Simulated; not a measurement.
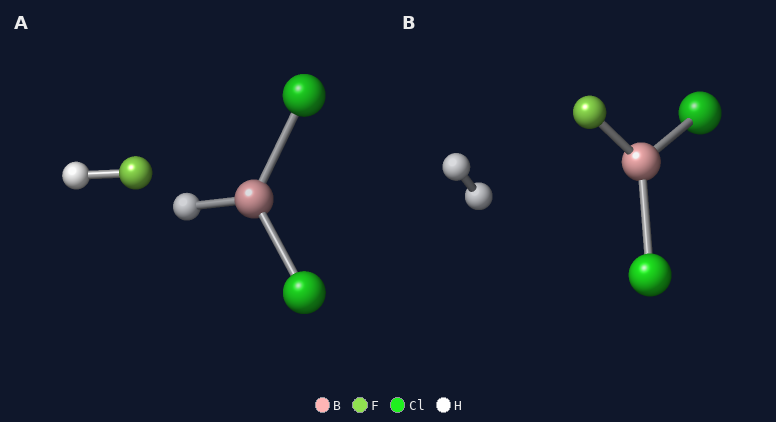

2 stationary structures of one formula. Geometries: PBE0-D4/def2-TZVP. Electronic energies: PBE0-D4/def2-TZVP, without zero-point energy.

Rank them by energy, lowest first.

B is lowest (Cs); A lies 1.141 eV above it (Cs, a saddle point of order 1).

Give E(B) − E(A) in eV at these levels too: B97M-V/def2-TZVPP; PBE-D4/def2-TZVPP; RHF-CCSD(T) (frozen core)/def2-SVP; PBE0-D4/def2-TZVP; B3LYP-D4/def2-TZVPP; CCSD(T)/CBS (MP2 limit from def2-TZVPP and def2-QZVPP plus CCSD(T) − MP2); B2PLYP (frozen core)/def2-TZVPP; CAM-B3LYP-D4/def2-TZVPP.

```tsv
level	E(B) − E(A) (eV)
B97M-V/def2-TZVPP	−1.216
PBE-D4/def2-TZVPP	−1.114
RHF-CCSD(T) (frozen core)/def2-SVP	−1.183
PBE0-D4/def2-TZVP	−1.141
B3LYP-D4/def2-TZVPP	−1.138
CCSD(T)/CBS (MP2 limit from def2-TZVPP and def2-QZVPP plus CCSD(T) − MP2)	−1.064
B2PLYP (frozen core)/def2-TZVPP	−1.120
CAM-B3LYP-D4/def2-TZVPP	−1.150
```

Run times: 14 of the runs behind this (inputs of 6 atoms) needed 1.2 to 53 s of wall time each (median 2.3 s), on 2 threads of Arm Neoverse V2. The hosts were shared, and the program was a development build.
